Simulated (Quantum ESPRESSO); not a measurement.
## Band extrema and thermoelectric coefficients of LaScSe3 (invented, perovskite type)

Wanted: the gap, valleys, effective masses and constant-relaxation-time transport of LaScSe3 (invented, perovskite type).

Method: DFT PBE, scalar-relativistic, plane waves, GBRV ultrasoft pseudopotentials, in Quantum ESPRESSO 7.5.

## Step 1: The structure

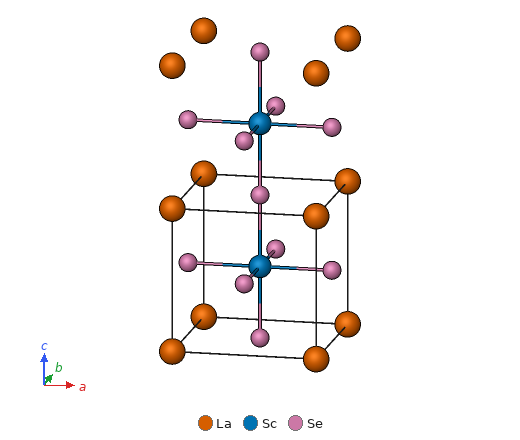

Start, viewed slightly off an axis; lanthanum orange, scandium blue, selenium pink. 1×1×2 cells are drawn. Some periodic images of atoms are drawn too.

## Step 2: A first look on a coarse mesh

A cheap first run: it tells metal from semiconductor and sets the mesh and the occupations of what follows.

probe.in

```
 &control
    calculation='scf',
    prefix='x',
    outdir='./tmp',
    pseudo_dir='./pseudo',
    tprnfor=.true.,
    tstress=.true.,
    verbosity='high',
 /
 &system
    ibrav=0,
    nat=5,
    ntyp=3,
    ecutwfc=40.0,
    ecutrho=240.0,
    occupations='smearing',
    smearing='gaussian',
    degauss=0.01,
 /
 &electrons
    conv_thr=1.0d-07,
    mixing_beta=0.7,
    electron_maxstep=100,
 /
ATOMIC_SPECIES
 La    138.9055  La.upf
 Sc     44.9559  Sc.upf
 Se     78.9710  Se.upf
CELL_PARAMETERS angstrom
     5.450000000    0.000000000    0.000000000
     0.000000000    5.450000000    0.000000000
     0.000000000    0.000000000    5.450000000
ATOMIC_POSITIONS crystal
 La     0.000000000   0.000000000   0.000000000
 Sc     0.500000000   0.500000000   0.500000000
 Se     0.500000000   0.500000000   0.000000000
 Se     0.500000000   0.000000000   0.500000000
 Se     0.000000000   0.500000000   0.500000000
K_POINTS automatic
 4 4 4 0 0 0
```

Started as:

```sh
$ OMP_NUM_THREADS=1 mpirun -n 4 pw.x -nk 4 -in probe.in > probe.out
```

The log of the run:

```text
Program PWSCF v.7.5

     This program is part of the open-source Quantum ESPRESSO suite
     for quantum simulation of materials; please cite
         "P. Giannozzi et al., J. Phys.:Condens. Matter 21 395502 (2009);
         "P. Giannozzi et al., J. Phys.:Condens. Matter 29 465901 (2017);
         "P. Giannozzi et al., J. Chem. Phys. 152 154105 (2020);
     in publications or presentations arising from this work. More details at

     Message from routine setup:
     using ibrav=0 with symmetry is DISCOURAGED, use correct ibrav instead

     G-vector sticks info
     --------------------
     sticks:   dense  smooth     PW     G-vecs:    dense   smooth      PW
     Sum        2025    1353    401                68507    37385    6031

     Using Slab Decomposition

     bravais-lattice index     =            0
     lattice parameter (alat)  =      10.2990  a.u.
     unit-cell volume          =    1092.4111 (a.u.)^3
     number of atoms/cell      =            5
     number of atomic types    =            3
     number of electrons       =        40.00
     number of Kohn-Sham states=           24
     kinetic-energy cutoff     =      40.0000  Ry
     charge density cutoff     =     240.0000  Ry
     scf convergence threshold =      1.0E-07
     mixing beta               =       0.7000
     number of iterations used =            8  plain     mixing
     Exchange-correlation= SLA  PW   PBE  PBE
                           (   1   4   3   4   0   0   0)

     celldm(1)=  10.299007  celldm(2)=   0.000000  celldm(3)=   0.000000
     celldm(4)=   0.000000  celldm(5)=   0.000000  celldm(6)=   0.000000

     crystal axes: (cart. coord. in units of alat)
               a(1) = (   1.000000   0.000000   0.000000 )
               a(2) = (   0.000000   1.000000   0.000000 )
               a(3) = (   0.000000   0.000000   1.000000 )

     reciprocal axes: (cart. coord. in units 2 pi/alat)
               b(1) = (  1.000000  0.000000  0.000000 )
               b(2) = (  0.000000  1.000000  0.000000 )
               b(3) = (  0.000000  0.000000  1.000000 )

     PseudoPot. # 1 for La read from file:
     ./pseudo/La.upf
     Pseudo is Ultrasoft + core correction, Zval = 11.0
     Using radial grid of  995 points,  8 beta functions with:
                l(1) =   0
                l(2) =   0
                l(3) =   1
                l(4) =   1
                l(5) =   2
                l(6) =   2
                l(7) =   3
                l(8) =   3
     Q(r) pseudized with  8 coefficients,  rinner =    1.700   1.700   1.700
                                                       1.700   1.700   1.700
                                                       1.700

     PseudoPot. # 2 for Sc read from file:
     ./pseudo/Sc.upf
     Pseudo is Ultrasoft + core correction, Zval = 11.0
     Using radial grid of  849 points,  6 beta functions with:
                l(1) =   0
                l(2) =   0
                l(3) =   1
                l(4) =   1
                l(5) =   2
                l(6) =   2
     Q(r) pseudized with  6 coefficients,  rinner =    1.200   1.200   1.200
                                                       1.200   1.200

     PseudoPot. # 3 for Se read from file:
     ./pseudo/Se.upf
     Pseudo is Ultrasoft + core correction, Zval =  6.0
     Using radial grid of  877 points,  6 beta functions with:
                l(1) =   0
                l(2) =   0
                l(3) =   1
                l(4) =   1
                l(5) =   2
                l(6) =   2
     Q(r) pseudized with  8 coefficients,  rinner =    1.300   1.300   1.300
                                                       1.300   1.300

     atomic species   valence    mass     pseudopotential
     La               11.00   138.90550     La( 1.00)
     Sc               11.00    44.95590     Sc( 1.00)
     Se                6.00    78.97100     Se( 1.00)

     48 Sym. Ops., with inversion, found

                                    s                        frac. trans.

      isym =  1     identity

 cryst.   s( 1) = (     1          0          0      )
                  (     0          1          0      )
                  (     0          0          1      )

 cart.    s( 1) = (  1.0000000  0.0000000  0.0000000 )
                  (  0.0000000  1.0000000  0.0000000 )
                  (  0.0000000  0.0000000  1.0000000 )

      isym =  2     180 deg rotation - cart. axis [0,0,1]

 cryst.   s( 2) = (    -1          0          0      )
                  (     0         -1          0      )
                  (     0          0          1      )

 cart.    s( 2) = ( -1.0000000  0.0000000  0.0000000 )
                  (  0.0000000 -1.0000000  0.0000000 )
                  (  0.0000000  0.0000000  1.0000000 )

      isym =  3     180 deg rotation - cart. axis [0,1,0]

 cryst.   s( 3) = (    -1          0          0      )
                  (     0          1          0      )
                  (     0          0         -1      )

 cart.    s( 3) = ( -1.0000000  0.0000000  0.0000000 )
                  (  0.0000000  1.0000000  0.0000000 )
                  (  0.0000000  0.0000000 -1.0000000 )

      isym =  4     180 deg rotation - cart. axis [1,0,0]

 cryst.   s( 4) = (     1          0          0      )
                  (     0         -1          0      )
                  (     0          0         -1      )

 cart.    s( 4) = (  1.0000000  0.0000000  0.0000000 )
                  (  0.0000000 -1.0000000  0.0000000 )
                  (  0.0000000  0.0000000 -1.0000000 )

      isym =  5     180 deg rotation - cart. axis [1,1,0]

 cryst.   s( 5) = (     0          1          0      )
[...]
cart.    s( 5) = (  0.0000000  1.0000000  0.0000000 )
[...]
isym =  6     180 deg rotation - cart. axis [1,-1,0]

 cryst.   s( 6) = (     0         -1          0      )
[...]
cart.    s( 6) = (  0.0000000 -1.0000000  0.0000000 )
[...]
isym =  7      90 deg rotation - cart. axis [0,0,-1]

 cryst.   s( 7) = (     0         -1          0      )
[...]
cart.    s( 7) = (  0.0000000  1.0000000  0.0000000 )
[...]
isym =  8      90 deg rotation - cart. axis [0,0,1]

 cryst.   s( 8) = (     0          1          0      )
[...]
cart.    s( 8) = (  0.0000000 -1.0000000  0.0000000 )
[...]
isym =  9     180 deg rotation - cart. axis [1,0,1]

 cryst.   s( 9) = (     0          0          1      )
[...]
-6.3152  -5.6379  -5.5676   2.8637   3.0528   3.0528   4.4549   4.4602
     4.4602   4.4742   5.3934   5.3934   6.5516   6.5672   6.5815   6.5925

     occupation numbers
     1.0000   1.0000   1.0000   1.0000   1.0000   1.0000   1.0000   1.0000
     1.0000   1.0000   1.0000   1.0000   1.0000   1.0000   1.0000   1.0000
     1.0000   1.0000   1.0000   1.0000   0.0000   0.0000   0.0000   0.0000

          k = 0.0000 0.0000-0.5000 (  4700 PWs)   bands (ev):

   -43.9424 -28.6372 -22.5383 -22.5358 -22.5358 -12.0994 -12.0798 -12.0798
    -6.1334  -5.7528  -5.5595   2.9518   3.1718   3.1718   3.5395   4.0894
     4.0894   4.1490   5.2300   5.2300   6.5341   6.5515   6.5749   6.5756

     occupation numbers
     1.0000   1.0000   1.0000   1.0000   1.0000   1.0000   1.0000   1.0000
[...]
k = 0.0000 0.2500 0.2500 (  4665 PWs)   bands (ev):

[...]
occupation numbers
[...]
k = 0.0000 0.2500-0.5000 (  4670 PWs)   bands (ev):

[...]
occupation numbers
[...]
k = 0.0000-0.5000-0.5000 (  4636 PWs)   bands (ev):

[...]
occupation numbers
[...]
k = 0.2500 0.2500 0.2500 (  4680 PWs)   bands (ev):

[...]
occupation numbers
[...]
k = 0.2500 0.2500-0.5000 (  4676 PWs)   bands (ev):

[...]
occupation numbers
[...]
k = 0.2500-0.5000-0.5000 (  4640 PWs)   bands (ev):

[...]
occupation numbers
[...]
1.0000   1.0000   1.0000   1.0000   1.0000   1.0000   1.0000   1.0000
     1.0000   1.0000   1.0000   0.9998   0.0000   0.0000   0.0000   0.0000

          k =-0.5000-0.5000-0.5000 (  4680 PWs)   bands (ev):

   -43.9424 -28.6366 -22.5380 -22.5380 -22.5380 -12.0915 -12.0915 -12.0915
    -5.7164  -5.7164  -5.7164   1.5703   2.8573   2.8573   2.8573   3.6920
     3.6920   5.8681   5.8681   5.8681   6.5663   6.5663   6.5663   6.6095

     occupation numbers
     1.0000   1.0000   1.0000   1.0000   1.0000   1.0000   1.0000   1.0000
     1.0000   1.0000   1.0000   1.0000   1.0000   1.0000   1.0000   1.0000
     1.0000   0.9992   0.9992   0.9992   0.0000   0.0000   0.0000   0.0000

     the Fermi energy is     6.1704 ev

!    total energy              =    -328.19804719 Ry
     estimated scf accuracy    <          5.2E-09 Ry
     smearing contrib. (-TS)   =      -0.00000697 Ry
     internal energy E=F+TS    =    -328.19804022 Ry

     The total energy is F=E-TS. E is the sum of the following terms:
     one-electron contribution =     -70.17498633 Ry
     hartree contribution      =      46.96311162 Ry
     xc contribution           =    -151.41651218 Ry
     ewald contribution        =    -153.56965332 Ry

     convergence has been achieved in  35 iterations

     negative rho (up, down):  4.152E-02 0.000E+00

     Forces acting on atoms (cartesian axes, Ry/au):

     atom    1 type  1   force =     0.00000000    0.00000000    0.00000000
     atom    2 type  2   force =     0.00000000    0.00000000    0.00000000
     atom    3 type  3   force =     0.00000000    0.00000000    0.00000000
     atom    4 type  3   force =     0.00000000    0.00000000    0.00000000
     atom    5 type  3   force =     0.00000000    0.00000000    0.00000000
     The non-local contrib.  to forces
     atom    1 type  1   force =     0.00000000    0.00000000    0.00000000
     atom    2 type  2   force =     0.00000000    0.00000000    0.00000000
     atom    3 type  3   force =     0.00000000    0.00000000    0.00000000
     atom    4 type  3   force =     0.00000000    0.00000000    0.00000000
     atom    5 type  3   force =     0.00000000    0.00000000    0.00000000
     The ionic contribution  to forces
     atom    1 type  1   force =    -0.00000000   -0.00000000   -0.00000000
     atom    2 type  2   force =     0.00000000    0.00000000    0.00000000
     atom    3 type  3   force =     0.00000000    0.00000000   -0.00000000
     atom    4 type  3   force =     0.00000000   -0.00000000    0.00000000
     atom    5 type  3   force =    -0.00000000    0.00000000    0.00000000
     The local contribution  to forces
     atom    1 type  1   force =     0.00000000    0.00000000    0.00000000
[...]
The core correction contribution to forces
[...]
The Hubbard contrib.    to forces
[...]
atom    3 type  3   force =     0.00000000    0.00000000    0.00000000
     atom    4 type  3   force =     0.00000000    0.00000000    0.00000000
     atom    5 type  3   force =     0.00000000    0.00000000    0.00000000
     The SCF correction term to forces
     atom    1 type  1   force =    -0.00000000   -0.00000000    0.00000000
     atom    2 type  2   force =    -0.00000000   -0.00000000   -0.00000000
     atom    3 type  3   force =    -0.00000000   -0.00000000    0.00000000
     atom    4 type  3   force =    -0.00000000   -0.00000000   -0.00000000
     atom    5 type  3   force =     0.00000000    0.00000000   -0.00000000

     Total force =     0.000000     Total SCF correction =     0.000000

     Computing stress (Cartesian axis) and pressure

     negative rho (up, down):  4.152E-02 0.000E+00
          total   stress  (Ry/bohr**3)                   (kbar)     P=      -79.32
  -0.00053922   0.00000000   0.00000000          -79.32        0.00        0.00
   0.00000000  -0.00053922   0.00000000            0.00      -79.32        0.00
   0.00000000   0.00000000  -0.00053922            0.00        0.00      -79.32

     kinetic stress (kbar)   4314.15      0.00      0.00
                                0.00   4314.15      0.00
                                0.00      0.00   4314.15

     local   stress (kbar)   -698.59      0.00     -0.00
                                0.00   -698.59     -0.00
                               -0.00     -0.00   -698.59

     nonloc. stress (kbar)   3144.07      0.00      0.00
                                0.00   3144.07      0.00
                                0.00      0.00   3144.07

     hartree stress (kbar)   2108.03     -0.00      0.00
                               -0.00   2108.03     -0.00
                                0.00     -0.00   2108.03

     exc-cor stress (kbar)  13793.70      0.00      0.00
                                0.00  13793.70     -0.00
                                0.00     -0.00  13793.70

     corecor stress (kbar) -15847.42      0.00      0.00
                                0.00 -15847.42     -0.00
                                0.00     -0.00 -15847.42

     ewald   stress (kbar)  -6893.28      0.00      0.00
                                0.00  -6893.28      0.00
                                0.00      0.00  -6893.28

     hubbard stress (kbar)      0.00      0.00      0.00
                                0.00      0.00      0.00
[...]
DFT-D   stress (kbar)      0.00      0.00      0.00
[...]
XDM     stress (kbar)      0.00      0.00      0.00
[...]
dft-nl  stress (kbar)      0.00      0.00      0.00
                                0.00      0.00      0.00
                                0.00      0.00      0.00

     TS-vdW  stress (kbar)      0.00      0.00      0.00
                                0.00      0.00      0.00
                                0.00      0.00      0.00

     MDB     stress (kbar)      0.00      0.00      0.00
                                0.00      0.00      0.00
                                0.00      0.00      0.00

     3D-RISM stress (kbar)      0.00      0.00      0.00
                                0.00      0.00      0.00
                                0.00      0.00      0.00

     Writing all to output data dir ./tmp/x.save/ :
     XML data file, charge density, pseudopotentials, collected wavefunctions

   JOB DONE.
```

Elapsed: 46 s, on 4 MPI ranks of Intel Xeon Platinum 8488C (Sapphire Rapids), shared host; peak memory 0.27 GiB.

A gap read on the k-mesh alone can miss the band edges.

This step gave:

```yaml
free_energy: -4465.3619 eV
energy_per_atom: -893.0724 eV
volume_per_atom: 32.38 Å³
pressure: -7.932 GPa
gap_on_the_ground_state_mesh: 0.6660 eV
```

The cell starts stretched (-7.9 GPa), and the mesh shows a gap of 0.67 eV.

[end of part 1 of 6]

[Launcher and loader lines and one remark on files are left out of these logs.]

[Logs are printed without paths, hosts, clocks, repeated set-up lines and the standing remarks that a program may print on its own settings, such as how far it seeks lower states.]

[Hosts, paths, dates, database ids (printed as entryN), source tags and the programs' standing remarks are cut or masked in the printed files.]
